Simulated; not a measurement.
## Simulated STM of Pb(111)-(2x2)-C, fcc site

What would an STM show on Pb(111)-(2x2)-C, fcc site at several biases?

Program: an electronic-structure code. Level of theory: plane-wave DFT, PBE-D3(BJ), built-in PAW, in the first sound run; inputs show where later runs differ. Results are calculated unless marked as measured.

## 1. The structure

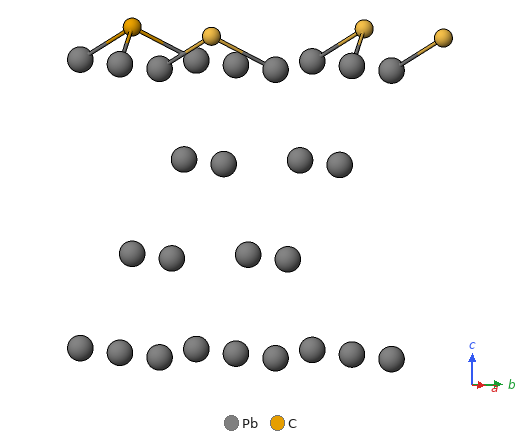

Start, viewed from the side, with the c axis up; lead grey, carbon orange. Some periodic images of atoms are drawn too.

The cell holds 17 atoms: 16 Pb and 1 C. Cell: a = 7.000 Å, b = 7.000 Å, c = 26.594 Å, α = 90.0°, β = 90.0°, γ = 60.0°. Vacuum lies along c.

## 2. Relaxation

The structure is relaxed first, because levels and dipoles at a surface follow the positions of the outer atoms.

The input, input.yaml:

```yaml
crystal:
  lattice:
    - [7.0003571337, 0.0, 0.0]
    - [3.5001785669, 6.0624871134, 0.0]
    - [0.0, 0.0, 26.5943306831]
  atoms:
    - { symbol: Pb, position: [0.0, 0.0, 0.3196169929] }
    - { symbol: Pb, position: [0.0, 0.5, 0.3196169929] }
    - { symbol: Pb, position: [0.5, 0.0, 0.3196169929] }
    - { symbol: Pb, position: [0.5, 0.5, 0.3196169929] }
    - { symbol: Pb, position: [0.16666667, 0.16666667, 0.4270791383] }
    - { symbol: Pb, position: [0.16666667, 0.66666667, 0.4270791383] }
    - { symbol: Pb, position: [0.66666667, 0.16666667, 0.4270791383] }
    - { symbol: Pb, position: [0.66666667, 0.66666667, 0.4270791383] }
    - { symbol: Pb, position: [0.33333333, 0.33333333, 0.5345412838] }
    - { symbol: Pb, position: [0.33333333, 0.83333333, 0.5345412838] }
    - { symbol: Pb, position: [0.83333333, 0.33333333, 0.5345412838] }
    - { symbol: Pb, position: [0.83333333, 0.83333333, 0.5345412838] }
    - { symbol: Pb, position: [0.0, 0.0, 0.6420034293] }
    - { symbol: Pb, position: [0.0, 0.5, 0.6420034293] }
    - { symbol: Pb, position: [0.5, 0.0, 0.6420034293] }
    - { symbol: Pb, position: [0.5, 0.5, 0.6420034293] }
    - { symbol: C, position: [0.1666666667, 0.1666666667, 0.6803830071] }
kpoints:
  mp_grid: { grid: [5, 5, 1] }
hamiltonian:
  xc: pbe
  dispersion: d3bj
scf:
  occupations: { method: fermi_dirac, width: 0.1 }
  convergence: { dr2_threshold: 1.0e-08 }
efield:
  axis: 3
  dipole_correction: true
  ramp_position: 0.97
  ramp_width: 0.06
relax:
  f_tol: 0.015
  max_steps: 90
  constraints: [{ sites: [0, 1, 2, 3, 4, 5, 6, 7] }]
output:
  write_potential: true
  write_density: true
  volumetric_format: npy
```

Started as:

```
dft run input.yaml --threads 4 --pin off --max-ram 12288MiB --backend cpu --events-out ev --progress --plain --runs-dir out
```

Numbers of over 12 decimals in the logs are rounded to 6 here.

What it wrote:

```text
Engine: dft, aarch64-unknown-linux-gnu
Pseudopotentials: kind: paw
Pseudopotential: Pb, paw, valence charge 14, recommended cutoff 420 eV (normal), Pb.paw
Pseudopotential: C, paw, valence charge 4, recommended cutoff 420 eV (normal), C.paw
Functional definition: PBE
  parameter kappa = 0.804
  parameter beta = 0.066725
  exchange = pbe_x(kappa = kappa, mu = beta*pi^2/3)
  correlation = pbe_c(beta = beta)
Crystal: 17 atoms, lattice volume = 1128.652 Å³
Basis set: ecut = 420 eV, 22019 PW (Γ), exchange–correlation on 96×96×360 points (8 copies of the dense FFT grid, shifted against one another)
Bands: 137, of which v1, the nominal top of the filled ones, is band 114 counted from 1 (113 counted from 0)
Symmetry: 6 space group operations
Space group: P3m1 (ITA 156), of the structure as read, at distance tolerance 1.0e-4 Å
k-points: 5 of 25 (time reversal used)
Non-local potential: Pb, projectors of the file, l = 0: 2, l = 1: 2, l = 2: 2, l = 3: 2
Non-local potential: C, projectors of the file, l = 0: 2, l = 1: 2, l = 2: 1
PAW form: soft (Blöchl's): semilocal exchange-correlation on the pseudo side does not see the compensation charge
PAW one-centre angular grid: Pb, 590 points (default); XC on 64 Gauss nodes
PAW one-centre angular grid: C, 110 points (default); XC on 64 Gauss nodes
Initial density: superposition of atomic densities (neutral atoms: chi_scale 0, normalization atom), corrected by the library's trained network
Initial wavefunctions: pseudopotential atomic-orbital guess
Functional: x = pbe(κ = 0.804, μ = 0.219515), c = pbe(β = 0.066725)
SCF iter   1: F=—  HF=-190753.257495 eV  |F-HF|=—  |Δ(HF+E_count)|=         —  Δρ=1.95e-3  dr2=4.45e-1  ethr=1.77e-3  p=-0.172 e·Å  D=-2.76e-2 V/Å  ΔV_dip=0.73 eV  dr2_dipole=1.91e-1  V_vac-E_F(+/−)=4.53/3.79 eV  ⟨swp⟩=8.6  Hψ=2936  notcnv=0  defer=3
efield: sawtooth ramp at fractional position 0.9700 (set: `efield.ramp_position`, or a place that a band, a saddle search or an elastic batch's reference lends), width 0.0600; the density the first Hamiltonian is built on has a dipole p = -0.172 e·Å; the dipole correction subtracts the counter field D = -2.76e-2 V/Å, which shifts the + side's vacuum level by +0.73 eV against the − side's; the planar-averaged density in the ramp window peaks in size at 2.4e-5 e/Å³
preconditioner: auto → LDOS  [metal: Δε(μ)=0.047 eV  Ē_g=15.513 eV  σ=0.100 eV  W_gap=0.12  n_scr=178 (ndim 8)  ℏωp=16.7 eV  f_vac=0.520  D(μ)=10.30/eV (n_scr^D=52)  β→1.0]
SCF iter   2: F=—  HF=-190753.246643 eV  |F-HF|=—  |Δ(HF+E_count)|=   1.09e-2  Δρ=7.14e-4  dr2=1.00e-2  ethr=1.95e-4  p=-0.163 e·Å  D=-2.62e-2 V/Å  ΔV_dip=0.70 eV  dr2_dipole=8.71e-4  V_vac-E_F(+/−)=4.53/3.84 eV  ⟨swp⟩=2.4  Hψ=818  notcnv=0  defer=10
SCF iter   3: F=—  HF=-190753.247074 eV  |F-HF|=—  |Δ(HF+E_count)|=   4.30e-4  Δρ=5.57e-4  dr2=7.70e-3  ethr=4.40e-6  p=-0.159 e·Å  D=-2.54e-2 V/Å  ΔV_dip=0.68 eV  dr2_dipole=4.62e-4  V_vac-E_F(+/−)=4.53/3.86 eV  ⟨swp⟩=3.0  Hψ=1311  notcnv=0  defer=10
SCF iter   4: F=—  HF=-190753.245512 eV  |F-HF|=—  |Δ(HF+E_count)|=   1.56e-3  Δρ=8.81e-5  dr2=1.81e-4  ethr=3.38e-6  p=-0.158 e·Å  D=-2.53e-2 V/Å  ΔV_dip=0.67 eV  dr2_dipole=6.22e-6  V_vac-E_F(+/−)=4.53/3.86 eV  ⟨swp⟩=2.0  Hψ=1241  notcnv=0  defer=10
SCF iter   5: F=—  HF=-190753.245552 eV  |F-HF|=—  |Δ(HF+E_count)|=   4.00e-5  Δρ=2.34e-5  dr2=1.12e-5  ethr=7.95e-8  p=-0.157 e·Å  D=-2.51e-2 V/Å  ΔV_dip=0.67 eV  dr2_dipole=3.22e-11  V_vac-E_F(+/−)=4.53/3.86 eV  ⟨swp⟩=2.6  Hψ=1443  notcnv=0  defer=10
SCF iter   6: F=—  HF=-190753.245576 eV  |F-HF|=—  |Δ(HF+E_count)|=   2.43e-5  Δρ=6.73e-6  dr2=7.49e-7  ethr=4.91e-9  p=-0.157 e·Å  D=-2.51e-2 V/Å  ΔV_dip=0.67 eV  dr2_dipole=6.54e-10  V_vac-E_F(+/−)=4.53/3.87 eV  ⟨swp⟩=2.2  Hψ=1262  notcnv=0  defer=10
SCF iter   7: F=—  HF=-190753.245577 eV  |F-HF|=—  |Δ(HF+E_count)|=   3.42e-7  Δρ=2.07e-6  dr2=7.39e-8  ethr=3.28e-10  p=-0.156 e·Å  D=-2.51e-2 V/Å  ΔV_dip=0.67 eV  dr2_dipole=5.00e-9  V_vac-E_F(+/−)=4.53/3.87 eV  ⟨swp⟩=2.2  Hψ=1257  notcnv=0  defer=10
SCF iter   8: F=-190753.245577 eV  HF=-190753.245577 eV  |F-HF|=1.39e-8  |Δ(HF+E_count)|=   8.32e-8  Δρ=6.16e-7  dr2=6.13e-9  ethr=4.39e-12  p=-0.156 e·Å  D=-2.51e-2 V/Å  ΔV_dip=0.67 eV  dr2_dipole=3.28e-11  V_vac-E_F(+/−)=4.53/3.87 eV  ⟨swp⟩=10.8  Hψ=5140  notcnv=0
SCF 1 converged in 8 iterations: F = -190753.245577 eV  dr2 = 6.13e-9
  greatest PAW one-centre occupation: 0.979 electrons in one spin orbital (limit 2), on the Pb atom at site 14 (counted from 0), in its partial waves of l = 2
relax step   1: F+E_penalty+E_count = -190753.24557663 eV  Δ(F+E_penalty+E_count) = +0.000e0 eV  max|allowed force component| = 2.895e-1 eV/Å  Δτ_max = 0.0000 Å  (8 SCF iters, accepted)
Initial density: handed on by an earlier stage of this run
Initial wavefunctions: those handed on with the density
iter 1 solved again at ethr=1.95e-5 eV; its pass at ethr=3.10e-3 eV (dr2=4.44e-2 eV) is discarded
SCF iter   1: F=—  HF=-190753.313641 eV  |F-HF|=—  |Δ(HF+E_count)|=         —  Δρ=1.51e-3  dr2=4.31e-2  ethr=1.95e-5  p=-0.156 e·Å  D=-2.51e-2 V/Å  ΔV_dip=0.67 eV  dr2_dipole=7.72e-4  V_vac-E_F(+/−)=4.54/3.87 eV  ⟨swp⟩=2.0  Hψ=2534  notcnv=0  defer=8
efield: sawtooth ramp at fractional position 0.9700 (set: `efield.ramp_position`, or a place that a band, a saddle search or an elastic batch's reference lends), width 0.0600; the density the first Hamiltonian is built on has a dipole p = -0.156 e·Å; the dipole correction subtracts the counter field D = -2.51e-2 V/Å, which shifts the + side's vacuum level by +0.67 eV against the − side's; the planar-averaged density in the ramp window peaks in size at 4.3e-7 e/Å³
preconditioner: auto → LDOS  [metal: Δε(μ)=0.033 eV  Ē_g=15.496 eV  σ=0.100 eV  W_gap=0.08  n_scr=178 (ndim 8)  ℏωp=16.7 eV  f_vac=0.518  D(μ)=10.66/eV (n_scr^D=52)  β→1.0]
SCF iter   2: F=—  HF=-190753.308462 eV  |F-HF|=—  |Δ(HF+E_count)|=   5.18e-3  Δρ=1.07e-3  dr2=2.08e-2  ethr=1.89e-5  p=-0.161 e·Å  D=-2.58e-2 V/Å  ΔV_dip=0.69 eV  dr2_dipole=6.24e-5  V_vac-E_F(+/−)=4.56/3.87 eV  ⟨swp⟩=2.8  Hψ=1211  notcnv=0  defer=8
SCF iter   3: F=—  HF=-190753.304942 eV  |F-HF|=—  |Δ(HF+E_count)|=   3.52e-3  Δρ=2.60e-4  dr2=1.80e-3  ethr=9.10e-6  p=-0.157 e·Å  D=-2.52e-2 V/Å  ΔV_dip=0.67 eV  dr2_dipole=1.18e-4  V_vac-E_F(+/−)=4.54/3.87 eV  ⟨swp⟩=2.6  Hψ=1143  notcnv=0  defer=8
SCF iter   4: F=—  HF=-190753.304726 eV  |F-HF|=—  |Δ(HF+E_count)|=   2.17e-4  Δρ=7.23e-5  dr2=8.52e-5  ethr=7.89e-7  p=-0.159 e·Å  D=-2.54e-2 V/Å  ΔV_dip=0.68 eV  dr2_dipole=7.21e-6  V_vac-E_F(+/−)=4.54/3.87 eV  ⟨swp⟩=2.4  Hψ=1104  notcnv=0  defer=8
[...]
SCF iter   7: F=—  HF=-190753.313475 eV  |F-HF|=—  |Δ(HF+E_count)|=   5.96e-7  Δρ=2.10e-6  dr2=1.40e-7  ethr=3.05e-10  p=-0.167 e·Å  D=-2.67e-2 V/Å  ΔV_dip=0.71 eV  dr2_dipole=2.37e-9  V_vac-E_F(+/−)=4.59/3.88 eV  ⟨swp⟩=2.0  Hψ=1153  notcnv=0  defer=11
SCF iter   8: F=-190753.313475 eV  HF=-190753.313475 eV  |F-HF|=6.75e-9  |Δ(HF+E_count)|=   1.43e-7  Δρ=5.71e-7  dr2=8.10e-9  ethr=4.39e-12  p=-0.167 e·Å  D=-2.67e-2 V/Å  ΔV_dip=0.71 eV  dr2_dipole=1.13e-9  V_vac-E_F(+/−)=4.59/3.88 eV  ⟨swp⟩=8.6  Hψ=5333  notcnv=0
SCF 3 converged in 8 iterations: F = -190753.313475 eV  dr2 = 8.10e-9
relax step   3: F+E_penalty+E_count = -190753.31347505 eV  Δ(F+E_penalty+E_count) = -8.686e-3 eV  max|allowed force component| = 2.787e-2 eV/Å  Δτ_max = 0.0617 Å  (8 SCF iters, accepted)
SCF iter   1: F=—  HF=-190753.314083 eV  |F-HF|=—  |Δ(HF+E_count)|=         —  Δρ=1.66e-4  dr2=4.31e-4  ethr=1.28e-5  p=-0.167 e·Å  D=-2.67e-2 V/Å  ΔV_dip=0.71 eV  dr2_dipole=3.06e-7  V_vac-E_F(+/−)=4.59/3.88 eV  ⟨swp⟩=4.2  Hψ=1237  notcnv=0  defer=12
efield: sawtooth ramp at fractional position 0.9700 (set: `efield.ramp_position`, or a place that a band, a saddle search or an elastic batch's reference lends), width 0.0600; the density the first Hamiltonian is built on has a dipole p = -0.167 e·Å; the dipole correction subtracts the counter field D = -2.67e-2 V/Å, which shifts the + side's vacuum level by +0.71 eV against the − side's; the planar-averaged density in the ramp window peaks in size at 4.2e-7 e/Å³
preconditioner: auto → LDOS  [metal: Δε(μ)=0.091 eV  Ē_g=15.491 eV  σ=0.100 eV  W_gap=0.22  n_scr=178 (ndim 8)  ℏωp=16.7 eV  f_vac=0.517  D(μ)=10.57/eV (n_scr^D=52)  β→1.0]
SCF iter   2: F=—  HF=-190753.314038 eV  |F-HF|=—  |Δ(HF+E_count)|=   4.44e-5  Δρ=1.14e-4  dr2=3.00e-4  ethr=1.89e-7  p=-0.166 e·Å  D=-2.67e-2 V/Å  ΔV_dip=0.71 eV  dr2_dipole=2.08e-5  V_vac-E_F(+/−)=4.59/3.88 eV  ⟨swp⟩=2.8  Hψ=1329  notcnv=0  defer=12
SCF iter   3: F=—  HF=-190753.314017 eV  |F-HF|=—  |Δ(HF+E_count)|=   2.18e-5  Δρ=2.76e-5  dr2=2.56e-5  ethr=1.31e-7  p=-0.166 e·Å  D=-2.66e-2 V/Å  ΔV_dip=0.71 eV  dr2_dipole=5.37e-6  V_vac-E_F(+/−)=4.59/3.88 eV  ⟨swp⟩=2.2  Hψ=1092  notcnv=0  defer=12
SCF iter   4: F=—  HF=-190753.313970 eV  |F-HF|=—  |Δ(HF+E_count)|=   4.64e-5  Δρ=1.11e-5  dr2=2.35e-6  ethr=1.12e-8  p=-0.166 e·Å  D=-2.66e-2 V/Å  ΔV_dip=0.71 eV  dr2_dipole=1.16e-7  V_vac-E_F(+/−)=4.59/3.88 eV  ⟨swp⟩=2.0  Hψ=1114  notcnv=0  defer=12
SCF iter   5: F=—  HF=-190753.314038 eV  |F-HF|=—  |Δ(HF+E_count)|=   6.75e-5  Δρ=2.51e-6  dr2=2.43e-7  ethr=1.03e-9  p=-0.166 e·Å  D=-2.66e-2 V/Å  ΔV_dip=0.71 eV  dr2_dipole=8.45e-8  V_vac-E_F(+/−)=4.59/3.88 eV  ⟨swp⟩=2.0  Hψ=1148  notcnv=0  defer=12
SCF iter   6: F=-190753.314038 eV  HF=-190753.314038 eV  |F-HF|=2.50e-8  |Δ(HF+E_count)|=   2.37e-7  Δρ=5.25e-7  dr2=5.03e-9  ethr=4.39e-12  p=-0.166 e·Å  D=-2.66e-2 V/Å  ΔV_dip=0.71 eV  dr2_dipole=6.74e-10  V_vac-E_F(+/−)=4.59/3.88 eV  ⟨swp⟩=9.2  Hψ=5236  notcnv=0
SCF 4 converged in 6 iterations: F = -190753.314038 eV  dr2 = 5.03e-9
relax step   4: F+E_penalty+E_count = -190753.31403789 eV  Δ(F+E_penalty+E_count) = -5.628e-4 eV  max|allowed force component| = 3.638e-3 eV/Å  Δτ_max = 0.0135 Å  (6 SCF iters, accepted)
NSCF: frozen V_eff on 5 k-points
the band table was solved once a step of the walk had ended and its energy, with any forces and stress, was formed, with the checks that follow a solve (3195 applications of the Hamiltonian). They found nothing against the state; the energy, forces and stress were not computed again (output.eigenvalues in the input reference)
SCF converged after 6 iterations
Free energy (F): -190753.314038 eV
Harris-Foulkes:  -190753.314038 eV  (|F-HF|=2.50e-8)
Internal energy: -190752.973155 eV  (E = F + TS)
E sigma→0 (E₀):  -190753.143596 eV
Entropy (-TS):   -0.340883 eV (-20.052 meV/atom)
Fermi energy:    2.343906 eV
Dipole field:    D = -0.026632 V/Å  (p = -0.166109 e·Å, saw-weighted, corrected)
Work function:   Φ+ = 4.5859 eV   Φ− = 3.8776 eV
Levels:          The Fermi level and band energies are counted from a zero that moves with the ramp; work functions are not
--- Per-component energies (eV) ---
  E_band       = -2497.671352
  E_kinetic    = 4701.495721
  E_local      = -175783.662650  (includes V_loc(G=0)·N_el)
  E_nonlocal   = 5621.441261
  E_hartree    = 85250.815448
  E_xc         = -3573.944067
  E_vxc        = -2170.564490  (∫ρ·V_xc dr)
  E_paw        = -166589.919577  (= ΣΔE_a)
  E_vpaw       = -5365.667533  (= ΣTr[D̂ρ^β])
  E_aug_tail   = 0.000781  (compensation charges beyond the density's cutoff)
  E_efield     = 0.002212  (sawtooth field / dipole correction)
  E_vefield    = -2.348572  (∫n·V_field dr)
  E_ewald      = 59626.012126
  E_disp       = -5.214408  (pairwise vdW)
  E_smearing   = -0.340883  (= −TS)
  E_closure    = 0.000000  (closes the sum)
  Σ components = -190753.314038   (vs F -190753.314038, Δ=0.00e0)
--- Forces (eV/Å), atoms counted from 1 ---
  atom   1  Pb     0.04778810     0.02759047     0.14348368
  atom   2  Pb    -0.00000000    -0.05518095     0.14348368
  atom   3  Pb    -0.04778810     0.02759047     0.14348368
  atom   4  Pb     0.00000000     0.00000000     0.04927562
  atom   5  Pb     0.00000000     0.00000000    -0.25225598
  atom   6  Pb    -0.01322708     0.00763666    -0.07592454
  atom   7  Pb    -0.00000000    -0.01527332    -0.07592454
  atom   8  Pb     0.01322708     0.00763666    -0.07592454
  atom   9  Pb    -0.00173771    -0.00100327     0.00195768
  atom  10  Pb     0.00000000     0.00200653     0.00195768
  atom  11  Pb     0.00173771    -0.00100327     0.00195768
  atom  12  Pb     0.00000000     0.00000000    -0.00327429
  atom  13  Pb    -0.00139818    -0.00080724     0.00086839
  atom  14  Pb     0.00000000     0.00161448     0.00086839
  atom  15  Pb     0.00139818    -0.00080724     0.00086839
  atom  16  Pb     0.00000000     0.00000000    -0.00363849
  atom  17  C      0.00000000    -0.00000000    -0.00124431
  max |Σ_I F_I| component: 1.82e-5 eV/Å
--- Band table (eV; the first three rows and the last of 5) ---
  k-point 0: bands = [... 110 lower, 1.6190, 1.9470, 1.9470, 3.1956, 3.3192, 3.4582, 3.4582, 3.7925, ... 19 higher]
  k-point 1: bands = [... 110 lower, 1.3996, 1.8580, 2.0697, 2.4287, 2.9553, 3.1220, 3.6663, 3.7595, ... 19 higher]
  k-point 2: bands = [... 110 lower, 1.7796, 1.9599, 2.1510, 2.1874, 2.3384, 2.9171, 2.9605, 3.0863, ... 19 higher]
  k-point 4: bands = [... 110 lower, 2.0040, 2.0350, 2.1549, 2.2750, 2.4621, 2.5750, 2.7441, 2.9653, ... 19 higher]
--- Relaxed structure (4 steps of the walk, 4 accepted, 0 SCFs on fresh bases) ---
  F+E_penalty+E_count = -190753.31403789 eV   max|allowed force component| = 3.638e-3 eV/Å
  atoms:
    - { symbol: Pb, position: [-1.7959490104491818e-17, -1.795949010449182e-17, 0.3196169929] }
    - { symbol: Pb, position: [-5.551115123125783e-17, 0.5, 0.3196169929] }
    - { symbol: Pb, position: [0.5, -1.7959490104491818e-17, 0.3196169929] }
    - { symbol: Pb, position: [0.5, 0.500000, 0.3196169929] }
    - { symbol: Pb, position: [0.166667, 0.166667, 0.4270791383] }
    - { symbol: Pb, position: [0.166667, 0.666667, 0.4270791383] }
    - { symbol: Pb, position: [0.666667, 0.166667, 0.4270791383] }
    - { symbol: Pb, position: [0.666667, 0.666667, 0.4270791383] }
    - { symbol: Pb, position: [0.335203, 0.335203, 0.536361] }
    - { symbol: Pb, position: [0.335203, 0.829594, 0.536361] }
    - { symbol: Pb, position: [0.829594, 0.335203, 0.536361] }
    - { symbol: Pb, position: [0.833333, 0.833333, 0.532351] }
    - { symbol: Pb, position: [0.000178692, 0.000178692, 0.647570] }
    - { symbol: Pb, position: [0.000178692, 0.499643, 0.647570] }
    - { symbol: Pb, position: [0.499643, 0.000178692, 0.647570] }
    - { symbol: Pb, position: [0.5, 0.500000, 0.638514] }
    - { symbol: C, position: [0.166667, 0.166667, 0.686376] }
```

The job ended after 1.7 min (4 threads of Arm Neoverse V1, shared host; peak memory 3.1 GiB; 6.8 min of CPU time).

The steps of the relaxation:

```csv
step,energy less that of the first step (eV),largest force component (eV/Å)
1,0.0000,0.2895
2,-0.0592,0.1584
3,-0.0679,0.0279
4,-0.0685,0.0036
```

The run keeps the 6 symmetry operations that it works with, so distortions that break them were not tested.

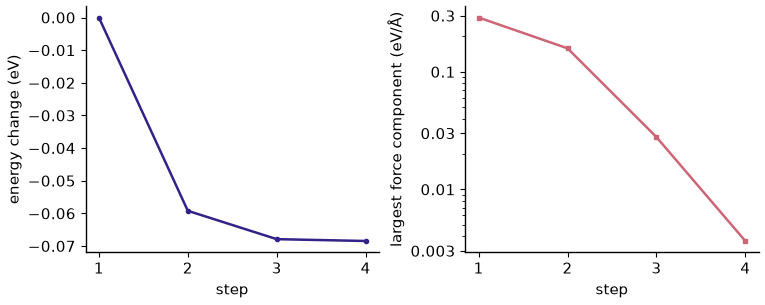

Energy and largest force along the relaxation.

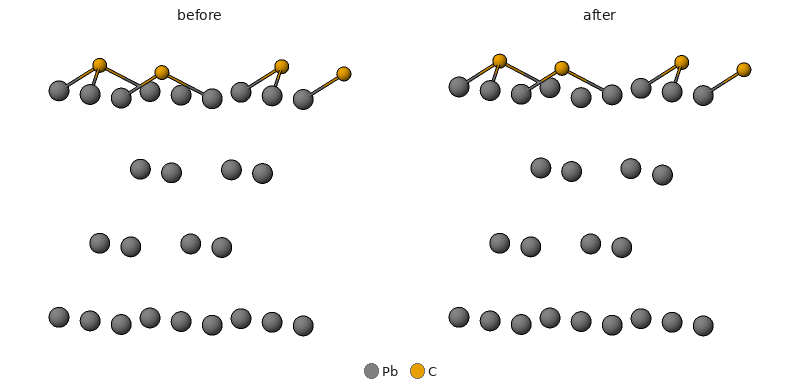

The structure before and after the relaxation, drawn at the same scale.

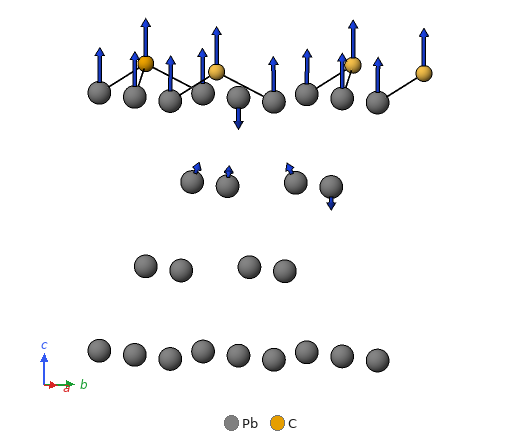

Displacements in the relaxation, exaggerated; the longest in the cell stands for 0.16 Å. Some periodic images of atoms are drawn too.

The atoms that moved most (Å):

| atom | dx | dy | dz | length |
| --- | --- | --- | --- | --- |
| C17 | 0.000 | 0.000 | 0.159 | 0.159 |
| Pb14 | 0.000 | -0.002 | 0.148 | 0.148 |
| Pb15 | -0.002 | 0.001 | 0.148 | 0.148 |
| Pb13 | 0.002 | 0.001 | 0.148 | 0.148 |
| Pb16 | 0.000 | 0.000 | -0.093 | 0.093 |
| Pb12 | 0.000 | 0.000 | -0.058 | 0.058 |
| Pb9 | 0.020 | 0.011 | 0.048 | 0.053 |
| Pb10 | 0.000 | -0.023 | 0.048 | 0.053 |

Numbers from this step:

```
energy at zero smearing        : -190753.1436 eV
work function, upper face      : 4.586 eV
work function, lower face      : 3.878 eV
dipole along the normal        : -0.1661 e·Å
step between the vacuum levels : 0.7082 eV
```

The relaxation took 4 steps and lowered the energy by 0.068 eV; the largest force on the free atoms ends at 0.0036 eV/Å.

The work function of the upper face is 4.59 eV.

(Part 1 of 3 ends here.)

[Logs are printed without paths, hosts, clocks, repeated set-up lines and the standing remarks that a program may print on its own settings, such as how far it seeks lower states.]

[Hosts, paths, dates, database ids (printed as entryN), source tags and the programs' standing remarks are cut or masked in the printed files.]
